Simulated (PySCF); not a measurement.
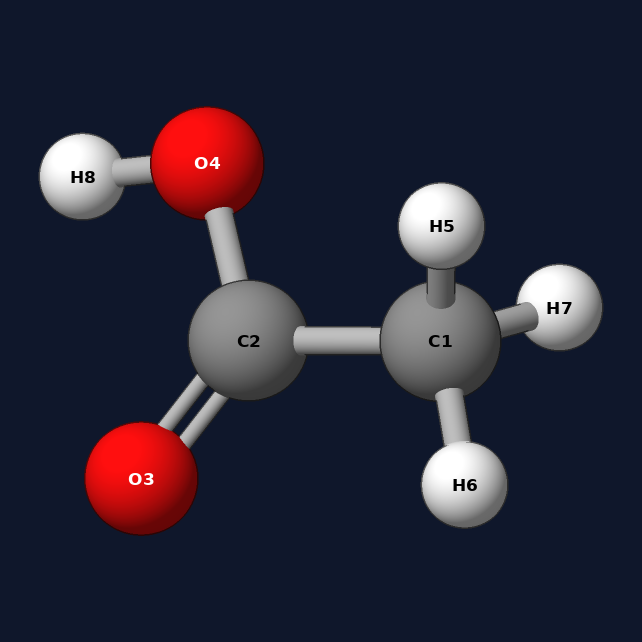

The questions are on IAO charges. The geometry was computed by an optimisation with PBE0-D3(BJ)/def2-SVP. No frequency run is at hand to confirm it as a minimum. Properties computed with PBE0/pcSseg-1 in acetone (IEF-PCM) (PySCF 2.14.0).

List the IAO charges.

| atom | value (e) |
| --- | --- |
| C1 | −0.48 |
| C2 | 0.55 |
| O3 | −0.51 |
| O4 | −0.49 |
| H5 | 0.18 |
| H6 | 0.17 |
| H7 | 0.18 |
| H8 | 0.39 |

Timing: the PBE0/pcSseg-1 NMR shielding run behind this (8 atoms in its input) took 7.6 s of wall time on one thread (processor not recorded).
